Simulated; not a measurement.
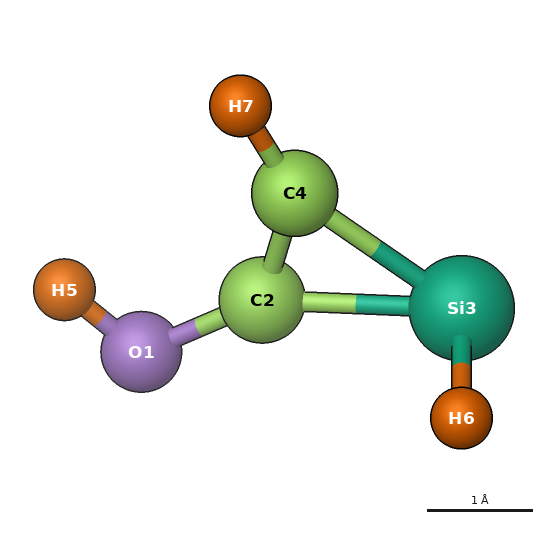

Charge −1, singlet. The geometry was computed by an optimisation with PBE-D4/def2-SVPD. No frequency run is at hand to confirm it as a minimum.

What is the geometry at O1?

Answer. O1 has 2 neighbours (C2 at 1.39, H5 at 0.98 Å); the arrangement is bent.

What is the geometry at Si3?

Answer. Si3 has 3 neighbours (C2 at 1.93, C4 at 1.99, H6 at 1.59 Å); the arrangement is trigonal pyramidal.

What is the dihedral angle O1–C2–Si3–C4?

Answer. 179° in size, that is anti.

Timing: the calculation behind this (7 atoms in its input) needed 32 s of wall time on 2 threads of Arm Neoverse V2. The host was shared, and the program was a development build.
